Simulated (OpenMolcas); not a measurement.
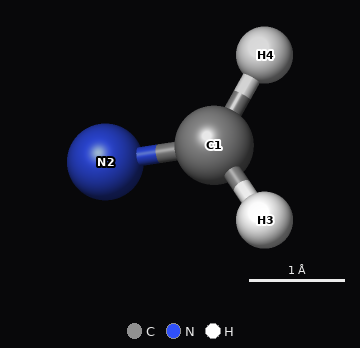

**Figure 1.** The input geometry (ball-and-stick view, seen at a tilt; atoms are numbered from 1 in the order of the input). Bond lengths as drawn: C–H 1.10 Å and C–N 1.24 Å.

**Run report: CH$_{2}$N, geometry relaxation (part 1 of 4)**

System: CH$_{2}$N, multiplicity 2, SMILES C=[N].
Method: CASSCF/ANO-S-VDZ (OpenMolcas 26.06).

The geometry comes from this level: PBE0-D4/def2-TZVP.

**Log**
```
--- Start Module: gateway ---

                                              &GATEWAY

                       available to each process: 1.9 GB of memory, 1 thread

++    Symmetry information:
      ---------------------

                    Character Table for C1

                             E
                    a        1  x, y, xy, Rz, z, xz, Ry, yz, Rx, I
--

++    Basis set information:
      ----------------------

      Basis set label: C.ANO-S...3S2P.

      Electronic valence basis set:
      ------------------
      Associated Effective Charge   6.000000 au
      Associated Actual Charge      6.000000 au
      Nuclear Model: Point charge

      Shell  nPrim  nBasis  Cartesian Spherical Contaminant
         s      10       3        X
         p       6       2        X

      Basis set label: N.ANO-S...3S2P.

      Electronic valence basis set:
      ------------------
      Associated Effective Charge   7.000000 au
      Associated Actual Charge      7.000000 au
      Nuclear Model: Point charge

      Shell  nPrim  nBasis  Cartesian Spherical Contaminant
         s      10       3        X
         p       6       2        X

      Basis set label: H.ANO-S...2S.

      Electronic valence basis set:
      ------------------
      Associated Effective Charge   1.000000 au
      Associated Actual Charge      1.000000 au
      Nuclear Model: Point charge

      Shell  nPrim  nBasis  Cartesian Spherical Contaminant
         s       7       2        X
--

++    Molecular structure info:
      -------------------------

                    ************************************************
                    **** Cartesian Coordinates / bohr, angstrom ****
                    ************************************************

     Center  Label                x              y              z                     x              y              z
        1      C1              -0.025700      -0.020806      -0.027344             -0.013600      -0.011010      -0.014470
        2      N2               1.374473       1.111858       1.462194              0.727340       0.588370       0.773760
        3      H3              -1.645876       0.921808      -0.919956             -0.870960       0.487800      -0.486820
        4      H4               0.297122      -2.012861      -0.514875              0.157230      -1.065160      -0.272460

                    ***************************************
                    *    InterNuclear Distances / bohr    *
                    ***************************************

               1 C1            2 N2            3 H3            4 H4
    1 C1       0.000000
    2 N2       2.337122        0.000000
    3 H3       2.076113        3.851399        0.000000
    4 H4       2.076098        3.851410        3.542826        0.000000

                    *******************************************
                    *    InterNuclear Distances / angstrom    *
                    *******************************************

               1 C1            2 N2            3 H3            4 H4
    1 C1       0.000000
    2 N2       1.236752        0.000000
    3 H3       1.098632        2.038072        0.000000
    4 H4       1.098624        2.038078        1.874783        0.000000

                    **************************************
                    *    Valence Bond Angles / degree    *
                    **************************************
                          Atom centers                 Phi
                      2 N2       1 C1       3 H3       121.43
                      2 N2       1 C1       4 H4       121.44
                      3 H3       1 C1       4 H4       117.13
--

            Nuclear Potential Energy             27.66817022 au

--- Stop Module: gateway /rc=_RC_ALL_IS_WELL_ ---

>>> COPY step2.RasOrb step11.RasOrb

>>> EXPORT MOLCAS_MAXITER = 40

--- Start Module: seward ---

                                              &SEWARD

                       available to each process: 1.9 GB of memory, 1 thread

               SEWARD will generate:
                  Multipole Moment integrals up to order  2
                  Kinetic Energy integrals
                  Nuclear Attraction integrals (point charge)
                  One-Electron Hamiltonian integrals
                  Velocity integrals
                  Orbital angular momentum around (  0.6274   0.5075   0.6674 )
                  Velocity quadrupole around (  0.6274   0.5075   0.6674 )
                  RI decomposed two-electron repulsion integrals stored Cholesky style
                   - acCD auxiliary basis
                   - CD Threshold:   1.00E-04

                   Integrals are discarded if absolute value <: 1.00E-14
                   Integral cutoff threshold is set to       <: 1.00E-16

            Nuclear Potential Energy             27.66817022 au

      Basis set specifications :
      Symmetry species         a
      Basis functions           22

--- Stop Module: seward /rc=_RC_ALL_IS_WELL_ ---

--- Start Module: rasscf ---

                                              &RASSCF

                       available to each process: 1.9 GB of memory, 1 thread

      Header of the ONEINT file:
      --------------------------

      OrdInt status: non-squared

      Cartesian coordinates in angstrom:
      -----------------------------------------------------
      No.  Label        X            Y            Z
      -----------------------------------------------------
       1   C1        -0.01360000  -0.01101000  -0.01447000
       2   N2         0.72734000   0.58837000   0.77376000
       3   H3        -0.87096000   0.48780000  -0.48682000
       4   H4         0.15723000  -1.06516000  -0.27246000
      -----------------------------------------------------
      Nuclear repulsion energy =   27.66817022

++    Wave function specifications:
      -----------------------------

      Number of closed shell electrons          12
      Number of electrons in active shells       3
      Max number of holes in RAS1 space          0
      Max nr of electrons in RAS3 space          0
      Number of inactive orbitals                6
      Number of active orbitals                  3
      Number of secondary orbitals              13
      Spin quantum number                      0.5
      State symmetry                             1
--

++    Orbital specifications:
      -----------------------

      Symmetry species                           1
                                                 a
      Frozen orbitals                            0
      Inactive orbitals                          6
      Active orbitals                            3
      RAS1 orbitals                              0
      RAS2 orbitals                              3
      RAS3 orbitals                              0
      Secondary orbitals                        13
      Deleted orbitals                           0
      Number of basis functions                 22
--

++    CI expansion specifications:
      ----------------------------

      Number of CSFs                             8
      Number of determinants                     9
      Number of root(s) required                 1
      Root chosen for geometry opt.              1
      CI root used                               1

      highest root included in the CI            1
      max. size of the explicit Hamiltonian      8
--

++    Optimization specifications:
      ----------------------------

      RASSCF algorithm: LK RI/DF
      Maximum number of macro iterations       200
      Maximum number of SX iterations          100
      Threshold for RASSCF energy            1.000E-08
      Threshold for max MO rotation          1.000E-01
      Threshold for max BLB element          1.000E-04
      Level shift parameter                  5.000E-01
      Make Quasi-Newton update
--

      The MO-coefficients are taken from the file:
      step11.RasOrb
      Title: RASSCF average (pseudo-natural) orbitals

      Total molecular charge    0.00

      ************************************************************************************************************************
      *                                            Wave function control section                                             *
      ************************************************************************************************************************

                                         RASSCF iterations: Energy and convergence statistics
                                         ----------------------------------------------------

          iter iter root      energy       change     param      element    value   shift minimum  type update hh:mm:ss
 Nr of preliminary CI iterations:   1
        1   1    6    1   -93.41734513    0.00E+00   1.08E-01*   8  15 1  2.50E-02*  0.20   0.00    SX    NO    0:00:00
        2   1    6    1   -93.42243739   -5.09E-03*  4.06E-02    8  15 1  1.00E-02*  0.20   0.00    SX    NO    0:00:00
        3   1    5    1   -93.42331580   -8.78E-04* -1.73E-02    8  15 1  4.42E-03*  0.20   0.00    SX    NO    0:00:00
        4   1    5    1   -93.42348900   -1.73E-04* -7.56E-03    8  15 1  1.85E-03*  0.20   0.00    SX    NO    0:00:00
        5   1    4    1   -93.42352569   -3.67E-05*  6.05E-03    7  13 1  9.03E-04*  0.20   1.81    LS   YES    0:00:00
        6   1    4    1   -93.42353572   -1.00E-05* -5.10E-04    7  13 1  3.85E-04*  0.20   1.07    QN   YES    0:00:00
        7   1    4    1   -93.42353613   -4.06E-07* -5.02E-04    6  20 1 -1.97E-04*  0.20   1.62    QN   YES    0:00:00
        8   1    3    1   -93.42353624   -1.06E-07* -1.48E-04    6  20 1  5.99E-05   0.20   0.90    QN   YES    0:00:00
        9   1    3    1   -93.42353624   -7.14E-09   3.78E-05    6  20 1 -2.26E-05   0.20   0.98    QN   YES    0:00:00
      Convergence after  9 iterations
       10   1    3    1   -93.42353624   -6.92E-10   3.78E-05    5  15 1 -2.50E-06   0.20   0.98    QN   YES    0:00:00

      ************************************************************************************************************************
                                                      Wave function printout:
                       occupation of active orbitals, and spin coupling of open shells (u,d: Spin up or down)
      ************************************************************************************************************************

      Note: transformation to natural orbitals
      has been made, which may change the order of the CSFs.

      printout of CI-coefficients larger than  0.05 for root  1
      energy=     -93.423536
      conf/sym  111     Coeff  Weight
             1  2u0  -0.97107 0.94297
             4  udu  -0.08403 0.00706
             8  0u2  -0.21821 0.04761

      Natural orbitals and occupation numbers for root  1
      sym 1:   1.895355   1.000000   0.104645

      ************************************************************************************************************************
      *                                                    Final results                                                     *
      ************************************************************************************************************************

++    Final optimization conditions:
      ------------------------------

      Average CI energy                             -93.42353624
      RASSCF energy for state  1                    -93.42353624
      Super-CI energy                                -0.00000000
      RASSCF energy change                           -0.00000000
      Max change in MO coefficients              -2.965E-05
      Max non-diagonal density matrix element     3.778E-05
      Maximum BLB matrix element                 -2.495E-06
      (orbital pair   5,  15 in symmetry   1)
      Norm of electronic gradient            6.247E-06
--

      Final state energy(ies):
      ------------------------

::    RASSCF root number  1 Total energy:    -93.42353624
      Von Neumann Entropy (Root   1) =  0.79618

      Mulliken population analysis for root number:  1
      -----------------------------------------------

++    Molecular charges:
      ------------------

      Mulliken charges per centre
      ---------------------------

                C1      N2      H3      H4
      Total    6.2809  7.0672  0.8260  0.8259

      N-E     -0.2809 -0.0672  0.1740  0.1741

      Total electronic charge=   15.000000

      Total            charge=   -0.000000
--

      Expectation values of various properties for root number:  1
      -----------------------------------------------------------

++    Molecular properties:
      ---------------------

      Charge (e):
                      =   -0.0000
      Dipole Moment (debye):
      Origin of the operator (angstrom)=    0.3320    0.2686    0.3532
                   X= -1.5444E+00               Y= -1.2493E+00               Z= -1.6429E+00           Total=  2.5778E+00
      Quadrupole Moment (debye*angstrom):
      Origin of the operator (angstrom)=    0.3320    0.2686    0.3532
                  XX= -1.2734E+01              XY= -9.1799E-01              XZ= -8.4647E-02              YY= -1.2016E+01
                  YZ= -3.1580E-01              ZZ= -1.3247E+01
      In traceless form (debye*angstrom)
                  XX= -1.0227E-01              XY= -1.3770E+00              XZ= -1.2697E-01              YY=  9.7395E-01
                  YZ= -4.7370E-01              ZZ= -8.7168E-01
--

      Mulliken spin population analysis for root number:  1
      ---------------------------------------------------

++    Molecular charges:
      ------------------

      Mulliken spin population per centre
      ---------------------------

                C1      N2      H3      H4
      Total   -0.0896  1.0078  0.0409  0.0409

      Total electronic spin=    1.000000
--

      LoProp population analysis for root number:  1
      -----------------------------------------------

++    LoProp analysis:
      ----------------

++    Static properties:
      ------------------

      LoProp Charges per center

                   C1       N2       H3       H4
      Nuclear      6.0000   7.0000   1.0000   1.0000
      Electronic  -6.1156  -7.1580  -0.8632  -0.8632

      Total       -0.1156  -0.1580   0.1368   0.1368
--

      Natural Bond Order analysis for root number:  1
```

The OpenMolcas run behind this (4 atoms in its input) took 6.9 s on one thread of Arm Neoverse V2. Command: `pymolcas step11.input > step11.log`. The host was shared with other jobs, which can slow a run.
